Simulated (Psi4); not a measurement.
# B3LYP/6-31G(d) (spherical functions) run of C7H8S (thioanisole)

What is the vertical ionisation energy of C7H8S (thioanisole) at B3LYP/6-31G* (spherical functions)? 

Program for the calculation: Psi4 1.11.

3 further runs of the same task are left out: 3 set aside as unsound or not needed. Runs told in other sessions of the task aren't counted.

### Step 1. The system as given

The species is C7H8S (16 atoms), meant as a singlet with charge 0. SMILES: `CSc1ccccc1`. The coordinates come from a PBE0-D4/def2-TZVP relaxation. This is one conformer, not always the lowest.

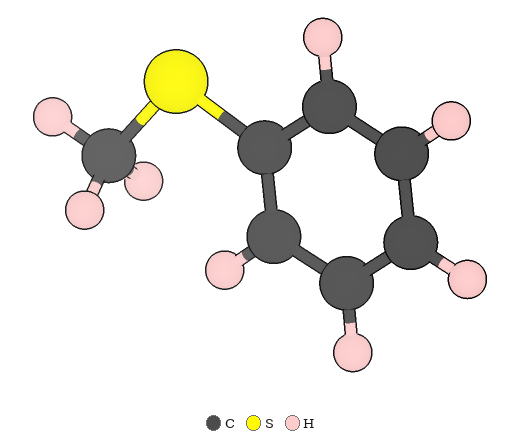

Viewed from a chosen angle; carbon dark grey, sulfur yellow, hydrogen pink.

### Step 2. Energy and gradient at B3LYP/6-31G(d) (spherical functions)

c7h8s.xyz

```xyz
16
C7H8S
C     -2.788030    -0.780080    -0.404440
S     -2.006080     0.825120    -0.533740
C     -0.328400     0.490750    -0.149670
C      0.170630    -0.768760     0.167990
C      1.518580    -0.929540     0.457690
C      2.381910     0.152430     0.435550
C      1.884080     1.410060     0.118400
C      0.543880     1.581200    -0.171600
H     -3.840000    -0.614040    -0.637590
H     -2.376430    -1.487700    -1.125640
H     -2.712420    -1.184540     0.605990
H     -0.481540    -1.631730     0.192840
H      1.891820    -1.917540     0.703270
H      3.432890     0.020320     0.662720
H      2.546740     2.267860     0.096500
H      0.162370     2.566200    -0.418270
```

run_ase.py

```python
import numpy as np
from ase.calculators.psi4 import Psi4
from ase.io import read

a = read('c7h8s.xyz')
calc = Psi4(atoms=a, method='b3lyp', basis='6-31G*', memory='2200MB', num_threads=1, charge=0, multiplicity=1, label='psi4-calc')
calc.psi4.set_options({'puream': True, 'e_convergence': 1e-09, 'd_convergence': 1e-08, 'scf_type': 'pk', 'dft_radial_points': 99, 'dft_spherical_points': 590})
a.calc = calc

forces = a.get_forces()
print(f'energy: {a.get_potential_energy():.6f} eV')
print('forces / eV A^-1')
print(np.round(forces, 5))
```

Command:

```sh
python run_ase.py
```

psi4-calc.dat:

```text
[...]
  Running in c1 symmetry.
[...]
  Nuclear repulsion =  405.263239708014794
[...]
  Multiplicity = 1
[...]
  Nalpha       = 33
  Nbeta        = 33
[...]
    Number of basis functions: 132
[...]
   @RKS iter   1:  -669.27973173626231    1.10444e-02   6.73985e-03 ADIIS/DIIS
[...]
   @RKS iter  13:  -669.73965493002902   -1.27329e-11   7.59843e-09 DIIS
[...]
    Orbital Energies [Eh]
    ---------------------
    Doubly Occupied:
       1A    -88.861841     2A    -10.211829     3A    -10.206980
       4A    -10.182443     5A    -10.181976     6A    -10.181650
       7A    -10.181083     8A    -10.176560     9A     -7.938463
      10A     -5.902932    11A     -5.898701    12A     -5.892571
      13A     -0.864324    14A     -0.804514    15A     -0.747789
      16A     -0.736891    17A     -0.654766    18A     -0.605687
      19A     -0.577500    20A     -0.515741    21A     -0.456771
      22A     -0.453751    23A     -0.444356    24A     -0.438871
      25A     -0.420376    26A     -0.396160    27A     -0.372435
      28A     -0.358396    29A     -0.343289    30A     -0.318152
      31A     -0.285842    32A     -0.251216    33A     -0.205450
[...]
  @RKS Final Energy:  -669.73965493002902
   => Energetics <=
    Nuclear Repulsion Energy =            405.2632397080147939
    One-Electron Energy =               -1719.2501018880714128
    Two-Electron Energy =                 698.1850650839019181
    DFT Exchange-Correlation Energy =     -53.9378578338744603
    Empirical Dispersion Energy =           0.0000000000000000
    VV10 Nonlocal Energy =                  0.0000000000000000
    Total Energy =                       -669.7396549300290189
[...]
 Multipole Moments:
 ------------------------------------------------------------------------------------
     Multipole            Electronic (a.u.)      Nuclear  (a.u.)        Total (a.u.)
 ------------------------------------------------------------------------------------
 L = 1.  Multiply by 2.5417464519 to convert [e a0] to [Debye]
 Dipole X            :         -0.1949811            0.1695129           -0.0254682
 Dipole Y            :          3.6216004           -4.1568515           -0.5352511
 Dipole Z            :         -0.6720174            0.7608007            0.0887833
 Magnitude           :                                                    0.5431619
[...]
  -Total Gradient:
     Atom            X                  Y                   Z
    ------   -----------------  -----------------  -----------------
       1        0.004913423825     0.006605366816    -0.000207709360
       2        0.007224494328    -0.012823643453     0.003647093834
       3       -0.002280556598    -0.000011419903    -0.000447191924
       4        0.003756296913     0.005826059358    -0.000290656123
       5       -0.002833098983     0.006909205270    -0.001765023064
       6       -0.007050034981     0.000634816470    -0.001472872171
       7       -0.005139511284    -0.005826910599     0.000018569059
       8        0.002185167220    -0.006185638952     0.001512962838
       9        0.002242141809     0.000713321393     0.000312662559
      10       -0.000149012507     0.002163256621     0.000935361455
      11        0.000338664776     0.001723134162    -0.001578132517
      12        0.000582084258     0.001537737617    -0.000151596450
[...]
```

The script printed:

```text
energy: -18224.544286 eV
forces / eV A^-1
[[-2.5266e-01 -3.3966e-01  1.0680e-02]
 [-3.7150e-01  6.5942e-01 -1.8754e-01]
 [ 1.1727e-01  5.9000e-04  2.3000e-02]
 [-1.9316e-01 -2.9959e-01  1.4950e-02]
 [ 1.4568e-01 -3.5529e-01  9.0760e-02]
 [ 3.6253e-01 -3.2640e-02  7.5740e-02]
 [ 2.6428e-01  2.9963e-01 -9.5000e-04]
 [-1.1237e-01  3.1808e-01 -7.7800e-02]
 [-1.1530e-01 -3.6680e-02 -1.6080e-02]
 [ 7.6600e-03 -1.1124e-01 -4.8100e-02]
 [-1.7410e-02 -8.8610e-02  8.1150e-02]
 [-2.9930e-02 -7.9070e-02  7.8000e-03]
 [ 3.8450e-02 -9.9290e-02  2.5100e-02]
 [ 1.0748e-01 -1.2890e-02  2.2850e-02]
 [ 6.8800e-02  8.4150e-02 -1.1700e-03]
 [-1.9940e-02  9.2950e-02 -2.0370e-02]]
```

Wall time 50 s (1 thread of AMD EPYC 9B45 (Zen 5), shared host); peak memory 1 GiB.

### Step 3. The doublet cation

job.json

```json
{
  "schema_name": "qcschema_input",
  "schema_version": 1,
  "molecule": {
    "schema_name": "qcschema_molecule",
    "schema_version": 2,
    "symbols": ["C", "S", "C", "C", "C", "C", "C", "C", "H", "H", "H", "H", "H", "H", "H", "H"],
    "geometry": [-5.26861313, -1.47413756, -0.76428083, -3.79094178, 1.55925082, -1.00862242, -0.62058606, 0.9273831, -0.28283531, 0.32244397, -1.45274586, 0.31745509, 2.8697003, -1.75657602, 0.86490875, 4.50115755, 0.28805095, 0.82307021, 3.5603952, 2.66462722, 0.22374357, 1.02778424, 2.98803495, -0.324277, -7.25654832, -1.16036743, -1.20487048, -4.49080185, -2.81134556, -2.12715131, -5.12573093, -2.23845618, 1.14515513, -0.90997872, -3.08352281, 0.36441479, 3.57502168, -3.62362543, 1.32898769, 6.48722192, 0.03839923, 1.2523593, 4.81264111, 4.28563429, 0.18235857, 0.30683483, 4.84941518, -0.79041575],
    "molecular_charge": 1,
    "molecular_multiplicity": 2,
    "fix_symmetry": "c1",
    "fix_com": true,
    "fix_orientation": true
  },
  "driver": "gradient",
  "model": {
    "method": "b3lyp",
    "basis": "6-31G*"
  },
  "keywords": {
    "reference": "uks",
    "puream": true,
    "e_convergence": 1e-09,
    "d_convergence": 1e-08,
    "scf_type": "pk",
    "dft_radial_points": 99,
    "dft_spherical_points": 590,
    "maxiter": 100
  }
}
```

Command:

```sh
psi4 --qcschema job.json -n 1 --memory 2200MB
```

stdout, cut to the lines that bear on the results:

```text
[...]
  Running in c1 symmetry.
[...]
  Nuclear repulsion =  405.263239878927266
[...]
  Multiplicity = 2
[...]
  Nalpha       = 33
  Nbeta        = 32
[...]
    Number of basis functions: 132
[...]
   @UKS iter   1:  -669.01591396123536    2.74862e-01   6.56179e-03 ADIIS/DIIS
[...]
   @UKS iter  21:  -669.45980692664216   -5.22959e-12   6.23169e-09 DIIS
[...]
   @S^2 Observed:                7.609289321E-01
[...]
  @UKS Final Energy:  -669.45980692664216
   => Energetics <=
    Nuclear Repulsion Energy =            405.2632398789272656
    One-Electron Energy =               -1705.8776113184442238
    Two-Electron Energy =                 684.8278389880642862
    DFT Exchange-Correlation Energy =     -53.6732744751893946
    Empirical Dispersion Energy =           0.0000000000000000
    VV10 Nonlocal Energy =                  0.0000000000000000
    Total Energy =                       -669.4598069266421589
  UHF NO Occupations:
  HONO-2 :   31  A 1.9986275
  HONO-1 :   32  A 1.9968100
[...]
 Multipole Moments:
[...]
  -Total Gradient:
     Atom            X                  Y                   Z
    ------   -----------------  -----------------  -----------------
       1        0.010347962073     0.006542098354     0.000855917820
       2       -0.019447710095    -0.000444058446    -0.003691873260
       3        0.025793157925    -0.004252775786     0.005740990869
       4       -0.007801754742     0.025325974114    -0.005952543510
       5        0.016173099240     0.020806718935    -0.000510765664
       6       -0.011626901988    -0.005214868535    -0.001336731093
       7        0.000884964193    -0.018028840544     0.003331089916
       8       -0.011455722914    -0.024194614882     0.002020062010
       9        0.002134189398     0.000338811449     0.000357185246
      10       -0.001276386097    -0.000071787074     0.002021058333
      11       -0.000456883242    -0.000810211961    -0.002201752777
      12       -0.000813066809     0.001576920588    -0.000429528569
[...]
```

Run time: 1.7 min. Hardware: 1 thread of AMD EPYC 9B45 (Zen 5), shared host; peak memory 1 GiB.

### Step 4. What came out

Level: B3LYP/6-31G* (spherical functions).

| quantity | value |
| --- | --- |
| singlet C7H8S: total energy | -669.73965 Eh |
| singlet C7H8S: dipole moment | 1.38 D |
| singlet C7H8S: HOMO energy | -5.59 eV |
| singlet C7H8S: LUMO energy | 0.05 eV |
| singlet C7H8S: HOMO–LUMO gap | 5.64 eV |
| singlet C7H8S: largest force on an atom | 0.780 eV/Å |
| doublet cation: total energy | -669.45981 Eh |
| doublet cation: HOMO energy (highest over α and β) | -11.71 eV |
| doublet cation: LUMO energy (lowest over α and β) | -9.63 eV |
| doublet cation: ⟨S²⟩ | 0.761 |
| doublet cation: largest force on an atom | 1.397 eV/Å |
| vertical ionisation energy (to the doublet cation) | 7.615 eV |

In words: Removing an electron at fixed nuclei costs 7.62 eV (735 kJ/mol). The largest force (singlet C7H8S) is 0.78 eV/Å: the shape isn't a stationary point for this species at this level. The negative HOMO energy of the first species, 5.59 eV, lies 2.02 eV below that difference.
